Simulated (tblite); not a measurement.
C5H12BF3Si: frequency calculation

System: C5H12BF3Si.
Method: GFN2-xTB harmonic vibrations, gas phase (tblite 0.8.0).

It belongs to a series of runs on one base structure; here: BH inserted into a C-Si bond.

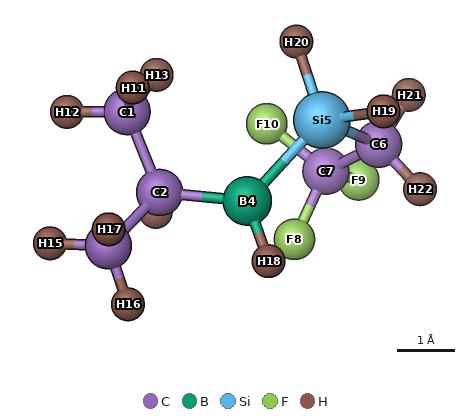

The structure (ball-and-stick view, seen at a tilt; atoms are numbered from 1 in the order of the input).

**Input**
```
{"job": {"kind": "ir", "xc": "GFN2-xTB", "basis": "xTB"}, "charge": 0, "multiplicity": 1}
C     -1.756243    -0.389781    -1.231142
C     -1.400820    -0.522854     0.254215
C     -2.676473    -0.778524     1.069625
B     -0.431520     0.563868     0.851048
Si     0.862001     1.583766    -0.217354
C      2.635621     0.888150     0.128225
C      2.604922    -0.600179     0.122412
F      1.918433    -1.110371     1.168326
F      3.821834    -1.176592     0.177200
F      2.010473    -1.108799    -0.975772
H     -2.307582     0.531834    -1.407763
H     -2.378091    -1.223312    -1.553477
H     -0.860705    -0.377645    -1.846381
H     -0.786079    -1.435927     0.351260
H     -3.209852    -1.648311     0.689613
H     -2.441388    -0.951083     2.116632
H     -3.341513     0.080292     1.004938
H     -0.450334     0.702697     2.017121
H      1.036352     3.009017     0.117903
H      0.785541     1.567312    -1.688434
H      3.343820     1.210123    -0.631433
H      3.011191     1.205704     1.098364
```

The first line tells a small driver script what to run in tblite; the rest is the geometry in Å.

Launch command:
```bash
OMP_NUM_THREADS=1 python <driver script> task.json out
```

**Output**
```
mode    cm-1     km/mol
  1      13.7      0.29
  2      26.2      1.07
  3      46.1      0.62
  4      77.7      0.61
  5     107.8      1.43
  6     152.4      1.95
  7     168.1      1.77
  8     211.5      0.20
  9     236.5      0.57
 10     313.1      4.86
 11     324.3      7.73
 12     332.3      6.11
 13     346.9      3.58
 14     381.0     13.48
 15     448.4     49.78
 16     475.3      4.91
 17     478.5      5.06
 18     550.9     16.08
 19     605.1      2.80
 20     637.5     74.53
 21     673.2     41.73
 22     701.9     47.84
 23     734.3     85.07
 24     778.8     84.78
 25     829.5     79.20
 26     832.3     74.74
 27     843.1    104.39
 28     942.1      1.58
 29     955.1      2.22
 30     961.6    237.98
 31     982.4     25.08
 32     992.0      1.89
 33    1016.7    355.60
 34    1055.5     21.32
 35    1154.7      0.98
 36    1168.5     79.66
 37    1187.8     25.86
 38    1193.5     65.55
 39    1230.3    215.55
 40    1253.8      3.37
 41    1262.9      2.04
 42    1408.3      2.19
 43    1423.2      0.72
 44    1447.6      8.92
 45    1496.8      1.43
 46    1504.9      2.54
 47    1508.4      7.38
 48    1513.2      4.70
 49    2183.7    448.02
 50    2207.7    193.94
 51    2612.0     89.62
 52    2827.7     21.28
 53    3016.7     11.38
 54    3020.9     65.97
 55    3022.9     15.82
 56    3027.2      5.10
 57    3027.5      1.40
 58    3033.0     69.22
 59    3044.8     34.93
 60    3048.5     30.45
```

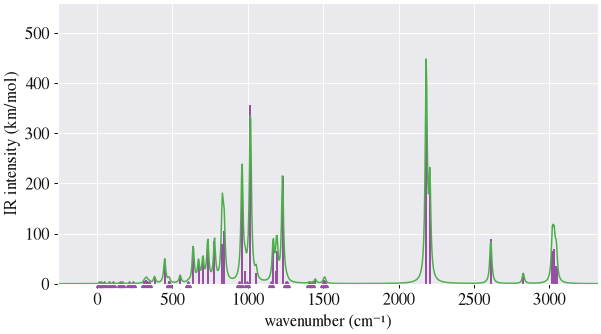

Harmonic infrared spectrum, unscaled: sticks (degenerate modes added up, dark ones marked on the axis) with a Lorentzian envelope of 16 cm⁻¹ full width, scaled to the tallest stick. 60 modes from 14 to 3048 cm⁻¹, none imaginary. The strongest line is at 2184 cm⁻¹ (448 km/mol).

**Results in brief**

```tsv
quantity	value
outcome	converged
total energy	−924.6485 eV
zero-point energy	101.5830 kcal/mol
hardware	1 CPU thread, shared host
wall time	1.1 s
peak memory	0.18 GiB
```

Hardware: one thread of Arm Neoverse V1. The machine was shared with other jobs.
